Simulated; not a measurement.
Geometry relaxation of C3H5Cl

- system: C3H5Cl, SMILES C=C(C)Cl
- method: HF/3-21G, RHF

The geometry comes from this level: PBE0-D4/def2-TZVP. Figures and captions count atoms from 1; the log counts them from 0 in places.

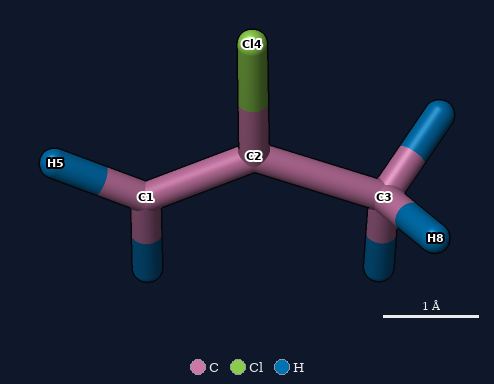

**Figure 1.** The structure as given in the input (stick view, seen at a tilt; atoms are numbered from 1 in the order of the input). Bond lengths as drawn: C–C 1.32 to 1.49 Å, C–Cl 1.74 Å and C–H 1.08 to 1.09 Å.

## Key numbers

| quantity | value |
| --- | --- |
| outcome | converged |
| total energy | −573.142406 hartree |
| basis functions | 50 |
| largest force | 0.001 eV/Å |
| SCF solution under orbital rotations | stable |
| HOMO | −10.24 eV |
| LUMO | 4.49 eV |
| dipole moment | 2.68 D |
| hardware | 1 thread of Arm Neoverse V2, 24 GiB of memory available, shared host |
| wall time | 5.4 s |
| peak memory | 0.094 GiB |

## The input
```yaml
crystal:
  periodic: [false, false, false]
  atoms:
    - {symbol: C, position_ang: [-0.231310, 1.302260, -0.474160]}
    - {symbol: C, position_ang: [-0.190530, -0.019610, -0.427330]}
    - {symbol: C, position_ang: [0.323140, -0.847030, 0.695450]}
    - {symbol: Cl, position_ang: [-0.777200, -0.951810, -1.773520]}
    - {symbol: H, position_ang: [-0.621600, 1.834610, -1.330690]}
    - {symbol: H, position_ang: [0.135450, 1.878140, 0.367040]}
    - {symbol: H, position_ang: [-0.459760, -1.507750, 1.076110]}
    - {symbol: H, position_ang: [1.148070, -1.480680, 0.360190]}
    - {symbol: H, position_ang: [0.673750, -0.208140, 1.506920]}
basis:
  gaussian: {orbitals: 3-21G.json}
hamiltonian: {xc: hf}
relax: {f_tol: 0.002}
output: {orbitals: {seedname: orbitals}}
```

Run as:
```bash
dft run input.yaml --threads 1 --pin off --max-ram 3480MiB --events-out events.jsonl --progress --plain --runs-dir runs
```

## What the program printed
```
The last accepted step is kept in runs//last_step.txt (removed where the run ends without a failure and the disk answers)
Functional definition: HF
  name "HF"
  exchange = exact_x
  correlation = 0
688 factors; integrals over basis functions are off by at most 5.3e-4 eV
mean field evaluation 1: about -15594.1384 eV, gradient 2.2e1 eV
mean field evaluation 2: about -15594.3638 eV, gradient 2.2e1 eV
mean field evaluation 4: about -15595.8428 eV, gradient 2.6e0 eV
mean field evaluation 8: about -15595.8703 eV, gradient 2.8e-4 eV
mean field -15595.87029086 eV, -573.1376619287 hartree, gradient 1.6e-5 eV, S^2 0.000000; 0 other end points of the search recorded, 0 dependent functions left out
the calculation of the forces begins
reference -15595.87029086 eV, -573.1376619287 hartree; 20, 20 occupied and 30, 30 virtual orbitals, 688 factors
relax step   1: F+E_penalty+E_count = -15595.87029086 eV  Δ(F+E_penalty+E_count) = +0.000e0 eV  max|allowed force component| = 2.335e0 eV/Å  Δτ_max = 0.0000 Å  (32 SCF iters, accepted)
these checks for a lower state are left out or cut short: starts, cluster_reference, orbital_swaps, neighbouring_geometries, increment
688 factors; integrals over basis functions are off by at most 5.4e-4 eV
mean field evaluation 16: about -15595.9581 eV, gradient 5.5e-3 eV
mean field -15595.95814087 eV, -573.1408903567 hartree, gradient 6.3e-5 eV, S^2 0.000000; 0 other end points of the search recorded, 0 dependent functions left out
the calculation of the forces begins
reference -15595.95814087 eV, -573.1408903567 hartree; 20, 20 occupied and 30, 30 virtual orbitals, 688 factors
relax step   2: F+E_penalty+E_count = -15595.95814087 eV  Δ(F+E_penalty+E_count) = -8.785e-2 eV  max|allowed force component| = 1.004e0 eV/Å  Δτ_max = 0.0378 Å  (32 SCF iters, accepted)
these checks for a lower state are left out or cut short: starts, cluster_reference, orbital_swaps, neighbouring_geometries, increment
688 factors; integrals over basis functions are off by at most 5.4e-4 eV
mean field -15595.99607532 eV, -573.1422844221 hartree, gradient 6.6e-5 eV, S^2 0.000000; 0 other end points of the search recorded, 0 dependent functions left out
the calculation of the forces begins
reference -15595.99607532 eV, -573.1422844221 hartree; 20, 20 occupied and 30, 30 virtual orbitals, 688 factors
relax step   3: F+E_penalty+E_count = -15595.99607532 eV  Δ(F+E_penalty+E_count) = -3.793e-2 eV  max|allowed force component| = 3.543e-1 eV/Å  Δτ_max = 0.0299 Å  (34 SCF iters, accepted)
these checks for a lower state are left out or cut short: starts, cluster_reference, orbital_swaps, neighbouring_geometries, increment
688 factors; integrals over basis functions are off by at most 5.4e-4 eV
mean field evaluation 32: about -15595.9985 eV, gradient 6.7e-5 eV
mean field -15595.99851361 eV, -573.1423740276 hartree, gradient 6.7e-5 eV, S^2 0.000000; 0 other end points of the search recorded, 0 dependent functions left out
the calculation of the forces begins
reference -15595.99851361 eV, -573.1423740276 hartree; 20, 20 occupied and 30, 30 virtual orbitals, 688 factors
relax step   4: F+E_penalty+E_count = -15595.99851361 eV  Δ(F+E_penalty+E_count) = -2.438e-3 eV  max|allowed force component| = 1.086e-1 eV/Å  Δτ_max = 0.0251 Å  (34 SCF iters, accepted)
these checks for a lower state are left out or cut short: starts, cluster_reference, orbital_swaps, neighbouring_geometries, increment
688 factors; integrals over basis functions are off by at most 5.4e-4 eV
mean field -15595.99931197 eV, -573.1424033667 hartree, gradient 6.7e-5 eV, S^2 0.000000; 0 other end points of the search recorded, 0 dependent functions left out
the calculation of the forces begins
reference -15595.99931197 eV, -573.1424033667 hartree; 20, 20 occupied and 30, 30 virtual orbitals, 688 factors
relax step   5: F+E_penalty+E_count = -15595.99931197 eV  Δ(F+E_penalty+E_count) = -7.984e-4 eV  max|allowed force component| = 2.747e-2 eV/Å  Δτ_max = 0.0116 Å  (35 SCF iters, accepted)
these checks for a lower state are left out or cut short: starts, cluster_reference, orbital_swaps, neighbouring_geometries, increment
688 factors; integrals over basis functions are off by at most 5.4e-4 eV
mean field -15595.99931552 eV, -573.1424034973 hartree, gradient 6.7e-5 eV, S^2 0.000000; 0 other end points of the search recorded, 0 dependent functions left out
the calculation of the forces begins
reference -15595.99931552 eV, -573.1424034973 hartree; 20, 20 occupied and 30, 30 virtual orbitals, 688 factors
relax step   6: F+E_penalty+E_count = -15595.99931552 eV  Δ(F+E_penalty+E_count) = -3.554e-6 eV  max|allowed force component| = 3.600e-2 eV/Å  Δτ_max = 0.0007 Å  (35 SCF iters, accepted)
these checks for a lower state are left out or cut short: starts, cluster_reference, orbital_swaps, neighbouring_geometries, increment
688 factors; integrals over basis functions are off by at most 5.4e-4 eV
mean field -15595.99924949 eV, -573.1424010707 hartree, gradient 6.7e-5 eV, S^2 0.000000; 0 other end points of the search recorded, 0 dependent functions left out
the calculation of the forces begins
reference -15595.99924949 eV, -573.1424010707 hartree; 20, 20 occupied and 30, 30 virtual orbitals, 688 factors
relax step   7: F+E_penalty+E_count = -15595.99924949 eV  Δ(F+E_penalty+E_count) = +6.603e-5 eV  max|allowed force component| = 4.317e-2 eV/Å  Δτ_max = 0.0072 Å  (34 SCF iters, rejected (line search))
these checks for a lower state are left out or cut short: starts, cluster_reference, orbital_swaps, neighbouring_geometries, increment
688 factors; integrals over basis functions are off by at most 5.4e-4 eV
mean field -15595.99937855 eV, -573.1424058136 hartree, gradient 6.7e-5 eV, S^2 0.000000; 0 other end points of the search recorded, 0 dependent functions left out
the calculation of the forces begins
reference -15595.99937855 eV, -573.1424058136 hartree; 20, 20 occupied and 30, 30 virtual orbitals, 688 factors
relax step   8: F+E_penalty+E_count = -15595.99937855 eV  Δ(F+E_penalty+E_count) = -6.303e-5 eV  max|allowed force component| = 1.480e-2 eV/Å  Δτ_max = 0.0036 Å  (34 SCF iters, accepted)
these checks for a lower state are left out or cut short: starts, cluster_reference, orbital_swaps, neighbouring_geometries, increment
688 factors; integrals over basis functions are off by at most 5.4e-4 eV
mean field evaluation 64: about -15595.9994 eV, gradient 1.3e-3 eV
mean field -15595.99938740 eV, -573.1424061390 hartree, gradient 6.7e-5 eV, S^2 0.000000; 0 other end points of the search recorded, 0 dependent functions left out
the calculation of the forces begins
reference -15595.99938740 eV, -573.1424061390 hartree; 20, 20 occupied and 30, 30 virtual orbitals, 688 factors
relax step   9: F+E_penalty+E_count = -15595.99938740 eV  Δ(F+E_penalty+E_count) = -8.854e-6 eV  max|allowed force component| = 6.490e-3 eV/Å  Δτ_max = 0.0008 Å  (34 SCF iters, accepted)
these checks for a lower state are left out or cut short: starts, cluster_reference, orbital_swaps, neighbouring_geometries, increment
688 factors; integrals over basis functions are off by at most 5.4e-4 eV
mean field -15595.99938876 eV, -573.1424061889 hartree, gradient 6.7e-5 eV, S^2 0.000000; 0 other end points of the search recorded, 0 dependent functions left out
the calculation of the forces begins
reference -15595.99938876 eV, -573.1424061889 hartree; 20, 20 occupied and 30, 30 virtual orbitals, 688 factors
relax step  10: F+E_penalty+E_count = -15595.99938876 eV  Δ(F+E_penalty+E_count) = -1.359e-6 eV  max|allowed force component| = 1.048e-3 eV/Å  Δτ_max = 0.0005 Å  (34 SCF iters, accepted)
```

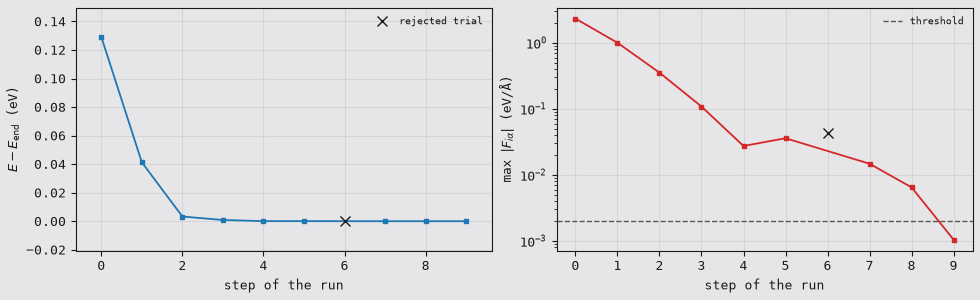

**Figure 2.** Progress of the relaxation, step by step (the first geometry is step 0 here and step 1 in the log).

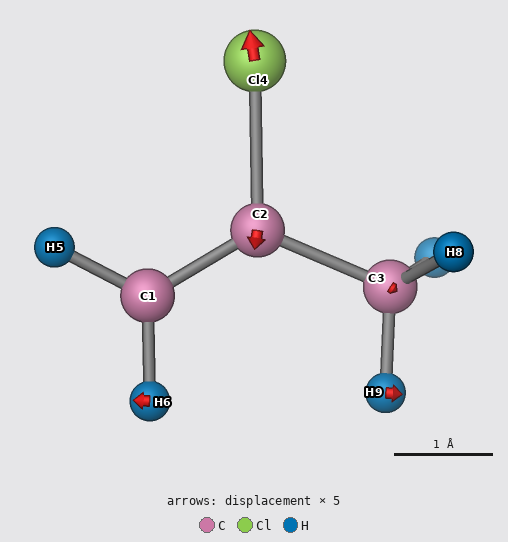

**Figure 3.** The starting structure with the displacements as red arrows, magnified 5 times (ball-and-stick view, seen on its broad side). The two geometries are laid on each other by the best rigid fit. The atom that moves furthest after the best rigid fit is Cl4 (0.066 Å). By element the largest moves are Cl 0.066 Å, C 0.042 Å, H 0.036 Å. Among the contacts that change: C2–Cl4 1.739 → 1.845 Å, C1–C2 1.323 → 1.306 Å, C1–H5 1.081 → 1.070 Å, C3–H7 1.093 → 1.083 Å. Among the angles that change: C1–C2–C3 126.4° → 129.0°. Over 9 geometry steps the energy falls by 0.129 eV. Largest force component: 2.3 eV/Å at the start, 0.001 eV/Å at the end. The line search rejected the trial step at point 6 (counted from 0) and went back. (Atoms are counted from 1 in the order of the input.)

```
688 factors; integrals over basis functions are off by at most 5.4e-4 eV
mean field -15595.99938876 eV, -573.1424061889 hartree, gradient 6.7e-5 eV, S^2 0.000000; 1 other end points of the search recorded, 0 dependent functions left out
the calculation of the forces begins
reference -15595.99938876 eV, -573.1424061889 hartree; 20, 20 occupied and 30, 30 virtual orbitals, 688 factors
Total energy: -15595.99938876 eV, -573.1424061889 hartree
Atom 0 at    -0.230058     1.311139    -0.470271 Å, force     0.000358    -0.001048     0.000028 eV/Å
Atom 1 at    -0.177994     0.008561    -0.399005 Å, force    -0.000845     0.000148    -0.000677 eV/Å
Atom 2 at     0.330191    -0.854220     0.710715 Å, force     0.000261    -0.000176     0.000168 eV/Å
Atom 3 at    -0.800340    -0.978346    -1.828880 Å, force     0.000268     0.000174     0.000354 eV/Å
Atom 4 at    -0.619192     1.823617    -1.324983 Å, force    -0.000005     0.000126    -0.000081 eV/Å
Atom 5 at     0.125692     1.906878     0.348198 Å, force     0.000055     0.000390     0.000368 eV/Å
Atom 6 at    -0.457165    -1.502905     1.075741 Å, force    -0.000269     0.000084     0.000073 eV/Å
Atom 7 at     1.144406    -1.478075     0.361678 Å, force     0.000147     0.000198    -0.000196 eV/Å
Atom 8 at     0.684470    -0.236658     1.526817 Å, force     0.000029     0.000105    -0.000037 eV/Å
Dipole moment:     0.198478     0.258281     0.454126 e Å
```

## Trajectory as extended XYZ (Å, eV, eV/Å), 10 frames, from step=1 to step=10
```
9
Properties=species:S:1:pos:R:3:forces:R:3 step=1 energy=-15595.87029
C    -0.2313    1.3023   -0.4742    0.0666  -0.6027   0.1300
C    -0.1905   -0.0196   -0.4273    0.5478   2.3351   1.3076
C     0.3231   -0.8470    0.6955    0.2418  -0.3592   0.5274
Cl   -0.7772   -0.9518   -1.7735   -0.7656  -1.2202  -1.7574
H    -0.6216    1.8346   -1.3307    0.1632  -0.1831   0.3589
H     0.1354    1.8781    0.3670   -0.1642  -0.1599  -0.3730
H    -0.4598   -1.5077    1.0761    0.1998   0.2080  -0.0832
H     1.1481   -1.4807    0.3602   -0.2015   0.2002   0.0957
H     0.6737   -0.2081    1.5069   -0.0880  -0.2182  -0.2061
9
Properties=species:S:1:pos:R:3:forces:R:3 step=2 energy=-15595.95814
C    -0.2294    1.2984   -0.4698   -0.0410  -0.1598  -0.0966
C    -0.1908   -0.0112   -0.4275    0.4226   1.0043   0.9787
C     0.3255   -0.8435    0.7008    0.0569  -0.2885   0.1186
Cl   -0.7914   -0.9638   -1.8064   -0.3931  -0.6328  -0.9033
H    -0.6154    1.8302   -1.3174    0.0364  -0.0096   0.0824
H     0.1332    1.8728    0.3628   -0.0379  -0.0232  -0.0865
H    -0.4544   -1.4978    1.0803    0.0455   0.0566  -0.0327
H     1.1469   -1.4715    0.3669   -0.0568   0.0549   0.0123
H     0.6758   -0.2135    1.5104   -0.0323  -0.0018  -0.0730
9
Properties=species:S:1:pos:R:3:forces:R:3 step=3 energy=-15595.99607
C    -0.2286    1.3063   -0.4678   -0.0693  -0.0445  -0.1540
C    -0.1841    0.0021   -0.4129    0.1551   0.0866   0.3543
C     0.3285   -0.8510    0.7073   -0.0363  -0.0217  -0.0877
Cl   -0.8004   -0.9820   -1.8284   -0.0680  -0.0663  -0.1534
H    -0.6156    1.8310   -1.3155   -0.0098   0.0131  -0.0263
H     0.1298    1.8914    0.3548    0.0227   0.0164   0.0538
H    -0.4545   -1.5002    1.0802   -0.0170  -0.0016  -0.0083
H     1.1465   -1.4745    0.3670    0.0054  -0.0023  -0.0173
H     0.6784   -0.2230    1.5154    0.0171   0.0204   0.0389
9
Properties=species:S:1:pos:R:3:forces:R:3 step=4 energy=-15595.99851
C    -0.2315    1.3102   -0.4722    0.0440   0.0846   0.0802
C    -0.1778    0.0085   -0.3969    0.0205   0.0125   0.0383
C     0.3314   -0.8559    0.7127   -0.0209   0.0430  -0.0225
Cl   -0.8005   -0.9679   -1.8263   -0.0301  -0.1086  -0.0801
H    -0.6183    1.8193   -1.3300   -0.0070  -0.0021   0.0095
H     0.1221    1.9097    0.3453   -0.0048  -0.0083  -0.0195
H    -0.4569   -1.5039    1.0757   -0.0030  -0.0149   0.0095
H     1.1446   -1.4789    0.3610    0.0080  -0.0109   0.0003
H     0.6869   -0.2411    1.5307   -0.0067   0.0049  -0.0157
9
Properties=species:S:1:pos:R:3:forces:R:3 step=5 energy=-15595.99931
C    -0.2287    1.3115   -0.4707   -0.0231  -0.0194   0.0103
C    -0.1775    0.0086   -0.3988    0.0028   0.0275  -0.0051
C     0.3298   -0.8547    0.7110    0.0090   0.0122  -0.0048
Cl   -0.7988   -0.9791   -1.8288   -0.0057   0.0043   0.0021
H    -0.6227    1.8237   -1.3236    0.0187  -0.0045  -0.0021
H     0.1279    1.9083    0.3470   -0.0029  -0.0106  -0.0057
H    -0.4581   -1.5032    1.0751    0.0033   0.0010   0.0006
H     1.1442   -1.4781    0.3614   -0.0006  -0.0032   0.0071
H     0.6838   -0.2369    1.5273   -0.0015  -0.0074  -0.0025
9
Properties=species:S:1:pos:R:3:forces:R:3 step=6 energy=-15595.99932
C    -0.2287    1.3114   -0.4707   -0.0238  -0.0243   0.0117
C    -0.1777    0.0083   -0.3989    0.0027   0.0360  -0.0103
C     0.3298   -0.8547    0.7110    0.0090   0.0074  -0.0016
Cl   -0.7990   -0.9788   -1.8294   -0.0038   0.0044   0.0061
H    -0.6223    1.8237   -1.3236    0.0177  -0.0045  -0.0026
H     0.1276    1.9080    0.3474   -0.0020  -0.0113  -0.0067
H    -0.4580   -1.5031    1.0757    0.0051   0.0022  -0.0011
H     1.1443   -1.4782    0.3616   -0.0035  -0.0014   0.0070
H     0.6839   -0.2365    1.5269   -0.0015  -0.0085  -0.0024
9
Properties=species:S:1:pos:R:3:forces:R:3 step=7 energy=-15595.99925 accepted=F
C    -0.2324    1.3113   -0.4688    0.0432  -0.0047  -0.0402
C    -0.1787    0.0086   -0.3991   -0.0151  -0.0063   0.0127
C     0.3303   -0.8542    0.7103   -0.0055   0.0023   0.0017
Cl   -0.8018   -0.9799   -1.8280    0.0070   0.0132   0.0024
H    -0.6155    1.8243   -1.3260   -0.0222  -0.0020   0.0128
H     0.1255    1.9069    0.3487   -0.0096  -0.0019   0.0082
H    -0.4565   -1.5037    1.0751    0.0003  -0.0008   0.0016
H     1.1452   -1.4771    0.3613    0.0003   0.0014  -0.0016
H     0.6838   -0.2362    1.5265    0.0017  -0.0013   0.0025
9
Properties=species:S:1:pos:R:3:forces:R:3 step=8 energy=-15595.99938
C    -0.2302    1.3110   -0.4707    0.0072   0.0022   0.0148
C    -0.1782    0.0084   -0.3992   -0.0015  -0.0012  -0.0073
C     0.3302   -0.8541    0.7107   -0.0015   0.0036  -0.0004
Cl   -0.8006   -0.9789   -1.8286   -0.0002  -0.0004  -0.0012
H    -0.6190    1.8248   -1.3246   -0.0024  -0.0055  -0.0047
H     0.1260    1.9057    0.3483   -0.0009   0.0036  -0.0016
H    -0.4571   -1.5029    1.0754    0.0008  -0.0007   0.0024
H     1.1448   -1.4777    0.3620   -0.0002   0.0001  -0.0014
H     0.6841   -0.2362    1.5268   -0.0013  -0.0018  -0.0007
9
Properties=species:S:1:pos:R:3:forces:R:3 step=9 energy=-15595.99939
C    -0.2300    1.3110   -0.4705    0.0010   0.0009   0.0065
C    -0.1781    0.0085   -0.3991   -0.0012   0.0008  -0.0025
C     0.3302   -0.8542    0.7107    0.0004   0.0009  -0.0008
Cl   -0.8005   -0.9786   -1.8288    0.0001   0.0004   0.0005
H    -0.6192    1.8241   -1.3248    0.0004  -0.0022  -0.0017
H     0.1260    1.9065    0.3482   -0.0006   0.0000  -0.0019
H    -0.4571   -1.5030    1.0757    0.0002   0.0000   0.0000
H     1.1446   -1.4778    0.3617   -0.0001  -0.0004   0.0005
H     0.6842   -0.2365    1.5269   -0.0002  -0.0005  -0.0005
9
Properties=species:S:1:pos:R:3:forces:R:3 step=10 energy=-15595.99939
C    -0.2301    1.3111   -0.4703    0.0004  -0.0010   0.0000
C    -0.1780    0.0086   -0.3990   -0.0008   0.0001  -0.0007
C     0.3302   -0.8542    0.7107    0.0003  -0.0002   0.0002
Cl   -0.8003   -0.9783   -1.8289    0.0003   0.0002   0.0004
H    -0.6192    1.8236   -1.3250    0.0000   0.0001  -0.0001
H     0.1257    1.9069    0.3482    0.0001   0.0004   0.0004
H    -0.4572   -1.5029    1.0757   -0.0003   0.0001   0.0001
H     1.1444   -1.4781    0.3617    0.0001   0.0002  -0.0002
H     0.6845   -0.2367    1.5268    0.0000   0.0001   0.0000
```

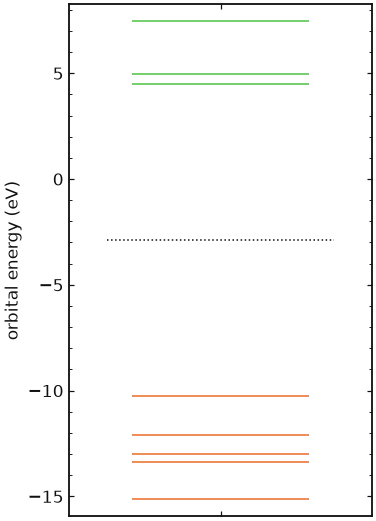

**Figure 4.** Orbital energies near the frontier; the dotted line parts filled from empty levels, and levels within 0.02 eV of each other stand side by side. Highest filled −10.24 eV, lowest empty 4.49 eV, 14.73 eV apart.

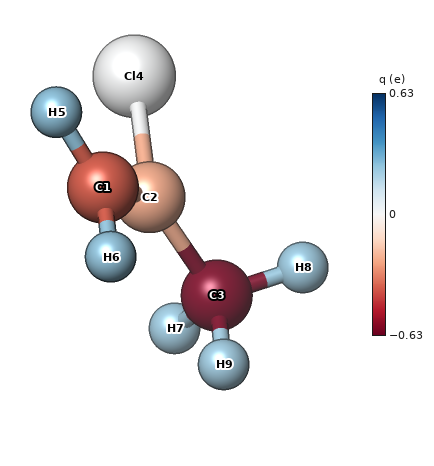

**Figure 5.** Mulliken charges, as the colour of each atom (ball-and-stick view, seen at a tilt; atoms are numbered from 1 in the order of the input). By element: C −0.60 to −0.24, Cl +0.01 and H +0.23 to +0.25 e.
